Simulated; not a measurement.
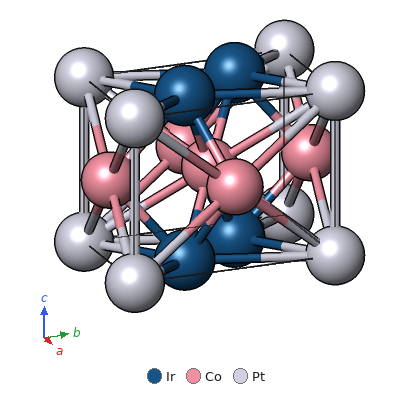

The crystal in a ball-and-stick representation, seen slightly off an axis. The lines enclose the conventional unit cell; boundary atoms appear with their images. Cell: a = 5.05 Å, b = 5.05 Å, c = 3.17 Å, α = 90.00°, β = 90.00°, γ = 120.00°.

About the cell: it is a generated cell, made by putting these elements into a known structure type (the compound may or may not exist in this form), and it is unrelaxed. A calculation with the program used it as input.

Question: Summary of the structure:

Answer: The solid is Co3Ir2Pt. The structure has P6/mmm (No. 191) symmetry and a primitive hexagonal lattice. The arrangement is known as CeCo₃B₂ type. The cell comprises 1 formula unit: 3 Co, 2 Ir, 1 Pt. Around each Pt lie twelve Co, six Ir and two Pt (about 3.0 Å to Co, 2.9 Å to Ir, 3.2 Å to Pt). Not all metal-metal contacts are counted. The bonds build a three-dimensional framework.

The numbers come from an electronic-structure code, DFT, PAW plane waves, r2SCAN, spin-orbit, using wavefunction cutoff 500 eV, k-points about 0.24 Å⁻¹ apart, Fermi-Dirac smearing of 0.11 eV, no moments seeded, so the run stays non-magnetic, spinor wavefunctions.

Question: What is the band gap, if any?

Answer: A metal: bands cross the Fermi level.

Question: Predict the Bader charges.

Answer: Co +0.25 e; Ir -0.29 e; Pt -0.19 e.

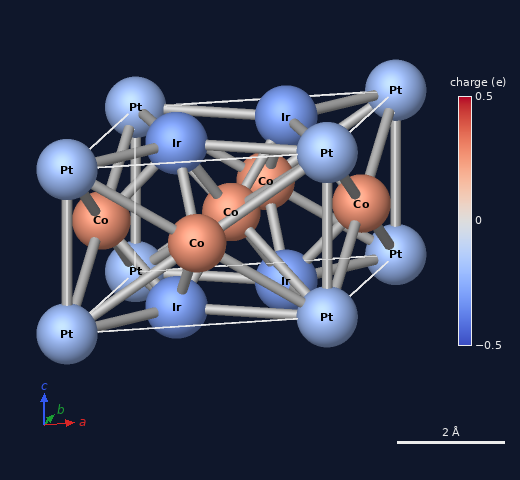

The atoms coloured by those charges. The run's cell of 6 atoms is drawn, so axes and origin can differ from the first picture.

Question: Do the forces and the stress vanish for this geometry?

Answer: No. All forces vanish to within 0.01 eV/Å. The pressure is 87.1 GPa, so the cell would expand. The stress isn't hydrostatic: its largest component is 141.4 GPa.

Cost: the run behind this (6 atoms in its input) took 3.7 min (wall time) on 2 threads (processor not recorded). The program was a development build.
